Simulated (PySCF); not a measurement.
**C₂H₁₂O₂Si₄ (SMILES C[Si]([SiH3])([SiH3])[SiH2]OC=O): density, localisation and related maps**

```xyz
20

C    -1.4105    2.0394    0.6595
Si   -0.6142    0.3395    0.2522
Si   -1.9142   -0.6651   -1.4339
Si   -0.6051   -0.9163    2.2427
Si    1.5367    0.7826   -0.5026
O     1.8699   -0.8629   -0.7294
C     3.0187   -1.2663   -1.1929
O     3.9318   -0.5602   -1.4982
H    -0.8552    2.5705    1.4273
H    -2.4259    1.9143    1.0225
H    -1.4557    2.6852   -0.2129
H    -1.9881    0.1228   -2.6704
H    -3.3045   -0.8960   -1.0261
H    -1.3738   -1.9748   -1.8111
H    -1.9363   -1.4139    2.6088
H    -0.1266   -0.1616    3.4071
H     0.2576   -2.0956    2.1325
H     1.7618    1.4376   -1.7952
H     2.5773    1.3011    0.3909
H     3.0513   -2.3697   -1.2737
```

Geometry: GFN2-xTB.

Computed with PySCF 2.14.0, PBE0/pcSseg-1, SCF density, gas phase, non-relativistic.

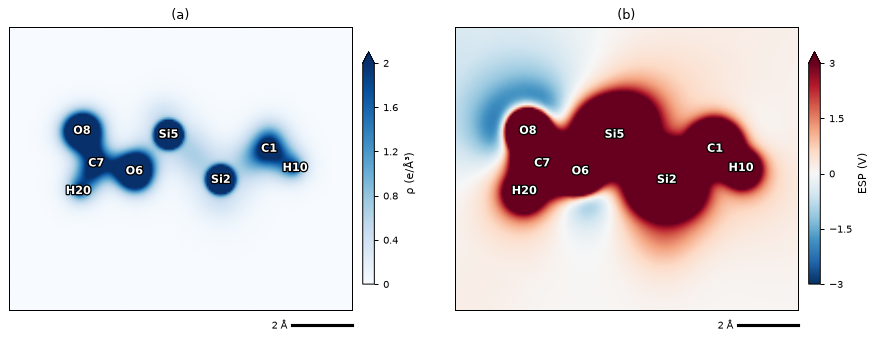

Figure 1. (a) electron density; (b) electrostatic potential on the plane of atoms O6, C7 and O8.

Interpret the plot.

Answer. The section cuts through C, Si, O and H sites.
C–O (1.19 Å): the density is about 3.4 e/Å³ at the midpoint.
Si–O (1.69 Å): ρ at the midpoint is about 1 e/Å³.
C–Si (1.92 Å): ρ is about 0.87 e/Å³ halfway.
Si–Si (2.32 Å): ρ is about 0.66 e/Å³ halfway.
C–H (1.09 Å): ρ is about 1.9 e/Å³ halfway.
In this plane, outside the dense part of the molecule, the potential is most negative (−2.0 V) near O8.

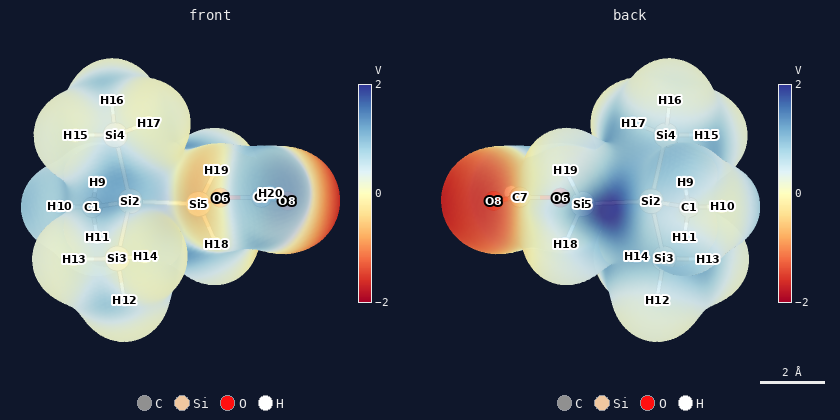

Figure 2. The electrostatic potential painted on the density surface at 0.002 e/bohr³, seen from the front and from behind; red is negative and blue positive.

Which sites attract a positive test charge, and which a negative one?

Answer. A positive charge is drawn to the negative regions and a negative charge to the positive ones. The most negative region (about −1.7 V) lies over O8, the most positive (about +1.9 V) over Si5. O8 is a likely acceptor of a hydrogen bond.

Cost: the PBE0/pcSseg-1 NMR shielding run behind this (20 atoms in its input) needed 63 s on one thread of Arm Neoverse V2, with a peak memory of 1.1 GiB. The host was shared with other jobs, which can slow a run.
